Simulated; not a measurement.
CH5BClNO: several calculations on one system

## 1. Relaxation

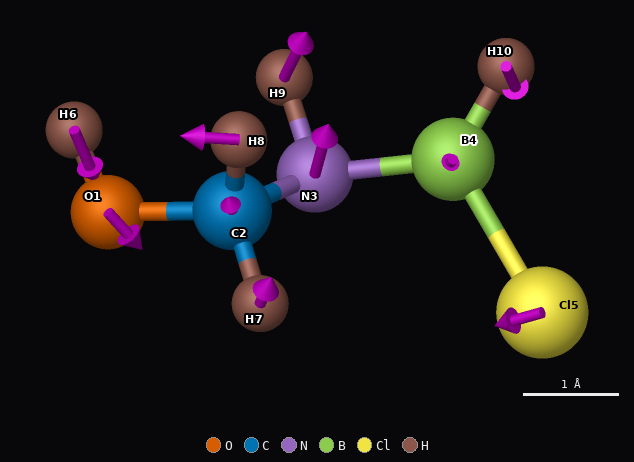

A relaxation of CH5BClNO. The starting structure is drawn; purple arrows show the displacements, at their true length. The two geometries are superimposed by the best rigid fit.

Style: ball-and-stick. Shown at a tilt.

The run was meant to prepare an end point of a later path (torsion) calculation, from a guessed geometry; whether the relaxed structure still is that end point isn't judged here.

All numbers below come from an electronic-structure code, RKS r2SCANh-D4/def2-SVP.

Input file:
```yaml
crystal:
  periodic: [false, false, false]
  atoms:
    - { symbol: O, position_ang: [-0.4718, 1.2937, 1.536] }
    - { symbol: C, position_ang: [-0.5372, 0.2265, 0.6673] }
    - { symbol: "N", position_ang: [0.397, 0.4337, -0.4318] }
    - { symbol: B, position_ang: [0.4747, -0.7491, -1.3807] }
    - { symbol: Cl, position_ang: [-1.0522, -1.0421, -2.4964] }
    - { symbol: H, position_ang: [0.3113, 1.2872, 2.0607] }
    - { symbol: H, position_ang: [-1.5348, 0.1357, 0.2582] }
    - { symbol: H, position_ang: [-0.261, -0.6814, 1.2376] }
    - { symbol: H, position_ang: [1.3906, 0.4732, 0.0462] }
    - { symbol: H, position_ang: [1.3666, -1.4285, -1.4942] }
basis:
  gaussian: { orbitals: def2-SVP }
hamiltonian:
  xc: r2scanh
  dispersion: d4
relax:
  f_tol: 0.015
  max_steps: 40
output:
  orbitals: {}
```

Launched with:
```bash
dft run input.yaml --threads 2 --pin off --max-ram 3072MiB --backend cpu --events-out ev --progress --plain --runs-dir out
```

### Describe the change and its energy.

After 18 accepted moves (20 points after the start) the energy has fallen by 138.5 kJ/mol. Largest force component: 3.7 eV/Å at the start, 0.0068 eV/Å at the end. The line search rejected the trial steps at points 13, 16 of the run, counted from 0. H9 moves most after the best rigid fit: 0.93 Å. Largest moves by element: H 0.93 Å, N 0.87 Å, Cl 0.61 Å, O 0.61 Å, C 0.24 Å, B 0.20 Å. Among the contacts that change: B4–Cl5 1.914 → 1.771 Å, N3–B4 1.518 → 1.395 Å, N3–H9 1.103 → 1.014 Å, B4–H10 1.127 → 1.202 Å. Among the angles between lasting bonds that change: C2–N3–B4 113.2° → 127.8°, B4–N3–H9 104.6° → 117.0°, C2–N3–H9 104.8° → 115.1°. The run took 63 s on 2 threads of Intel(R) Xeon(R) Platinum 8375C CPU @ 2.90GHz (Ice Lake) (shared host), peak memory 0.25 GiB.

## 2. Relaxation

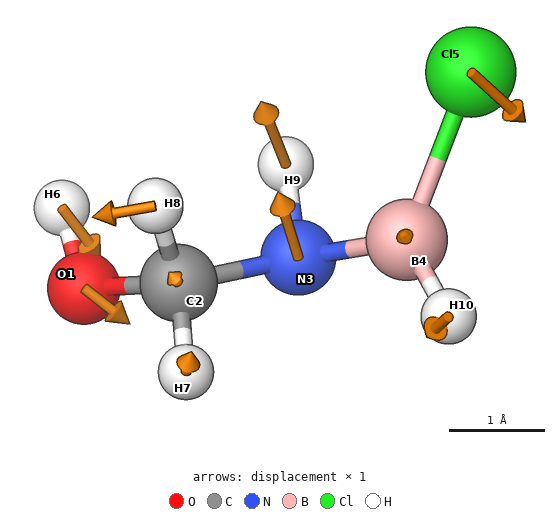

A relaxation of CH5BClNO. The starting structure is drawn; orange arrows show the displacements, at their true length. The two geometries are superimposed by the best rigid fit.

The picture is a ball-and-stick view, seen at a tilt.

The run was meant to prepare an end point of a later path (torsion) calculation, from a guessed geometry; whether the relaxed structure still is that end point isn't judged here.

The calculation used RKS r2SCANh-D4/def2-SVP. (no spin polarisation; force threshold 0.015 eV/Å; at most 40 steps)

> What did the optimiser do to the structure, and how much energy did it gain?

The atom that moves furthest after the best rigid fit is H9 (1.13 Å). Largest moves by element: H 1.13 Å, N 1.00 Å, Cl 0.99 Å, O 0.66 Å, C 0.20 Å, B 0.18 Å. Among the contacts that change: B4–Cl5 1.914 → 1.773 Å, N3–B4 1.518 → 1.393 Å, N3–H9 1.103 → 1.015 Å, B4–H10 1.127 → 1.201 Å. Bond angles that change, for instance: B4–N3–H9 104.6° → 119.1°, C2–N3–B4 113.2° → 125.0°, C2–N3–H9 104.8° → 115.7°. Over 16 accepted moves (18 points after the start) the energy falls by 1.407 eV. Largest force component: 3.2 eV/Å at the start, 0.012 eV/Å at the end. The line search rejected the trial steps at points 7, 14 of the run, counted from 0.

## 3. Path

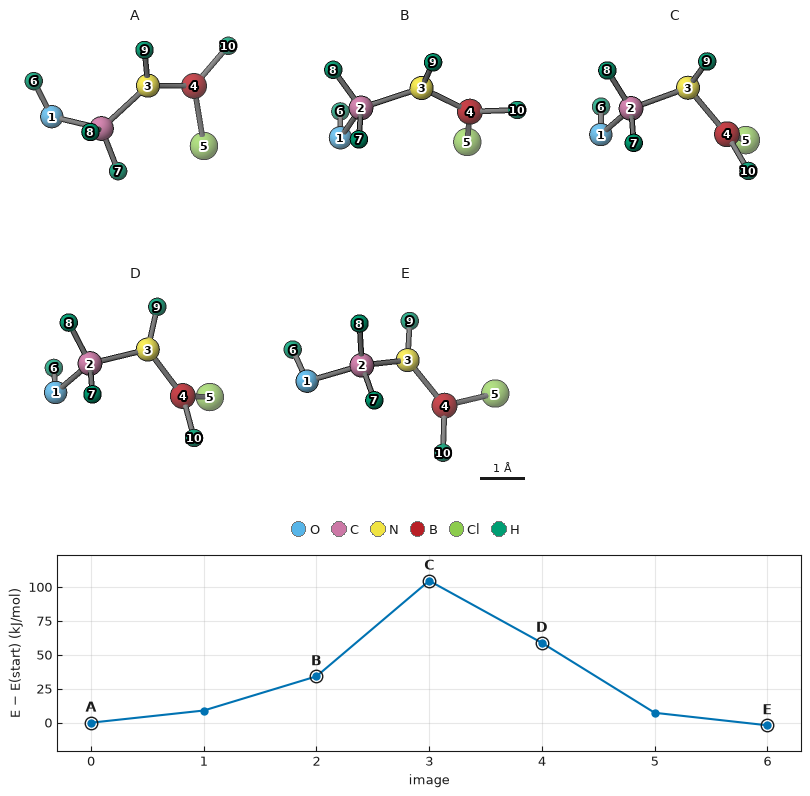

A nudged-elastic-band calculation for CH5BClNO. Images are numbered from 0 (start) to 6 (end). Frames A to E are images 0, 2, 3, 4, 6. The picture is a ball-and-stick view, seen at a tilt.

These are results of RKS r2SCANh-D4/def2-SVP, not measurements. Settings: 5 movable images; climbing image; force threshold 0.05 eV/Å; iteration limit 60; starting path through a guess of the saddle point.

Describe the mechanism and the energy profile.

Answer. The motion is a rotation about the N3–B4 bond by about 180°. No bond forms or breaks between the ends. Bond angles that change up to the highest image, for instance: C2–N3–B4 127.8° → 114.0°, N3–C2–H7 108.2° → 113.9°. The energy climbs by 104.6 kJ/mol to image 3 and then falls by 106.6 kJ/mol, so the end point sits at −1.9 kJ/mol. The band converged in 32 iterations. The largest component of the band force went from 33 to 0.039 eV/Å. The climbing image converged on the top of the path. Its vibrational analysis gives one imaginary mode (307i cm⁻¹), as a transition state must have.

Cost: 6.9 min on 2 threads of Intel(R) Xeon(R) Platinum 8375C CPU @ 2.90GHz (Ice Lake), with other jobs on the host, peak memory 0.24 GiB.
